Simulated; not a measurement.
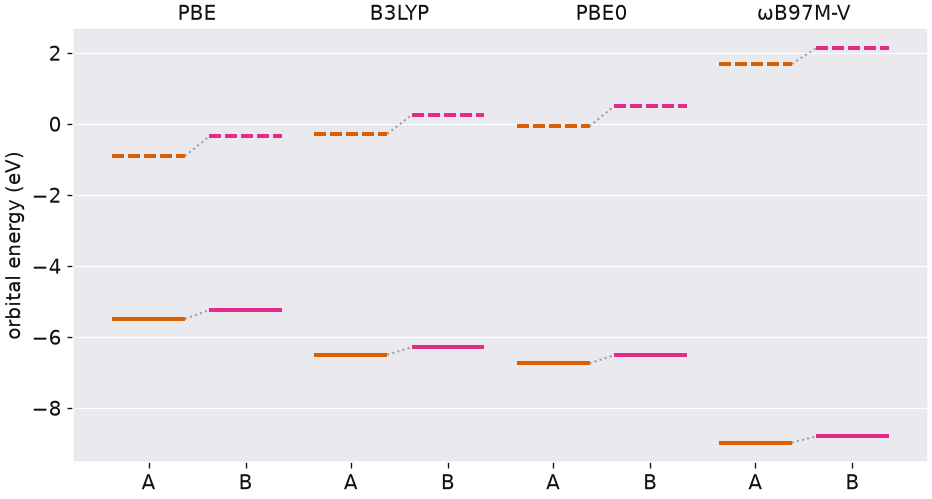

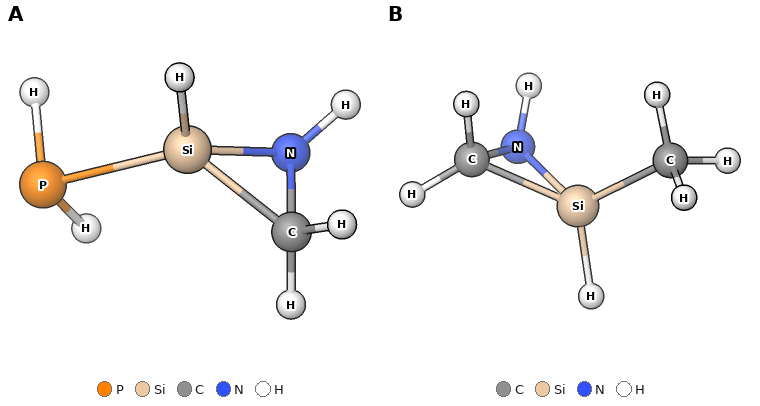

One change: A, CH₆NPSi (SMILES P[Si@H]1CN1), becomes B, C₂H₇NSi (SMILES C[Si@H]1CN1). PH₂ on Si is replaced by CH₃. HOMO (solid) and LUMO (dashed) computed in def2-TZVPP at PBE0-D4/def2-TZVP geometries, both minima by their frequencies, gas phase. Empty levels above zero depend strongly on the basis.

What does the change do to HOMO and LUMO?

PBE: the HOMO rises by 0.25 eV, the LUMO rises by 0.55 eV, and the separation goes from 4.59 to 4.89 eV. B3LYP: the HOMO rises by 0.21 eV, the LUMO rises by 0.53 eV, and the separation goes from 6.22 to 6.54 eV. PBE0: the HOMO rises by 0.22 eV, the LUMO rises by 0.57 eV, and the separation goes from 6.67 to 7.01 eV. ωB97M-V: the HOMO rises by 0.18 eV, the LUMO rises by 0.44 eV, and the separation goes from 10.66 to 10.93 eV.

Do the functionals agree on the effect?

They agree on the direction for both levels; the HOMO shift lies between 0.18 and 0.25 eV and the LUMO shift between 0.44 and 0.57 eV, while the separations themselves differ by up to 6.1 eV between functionals.
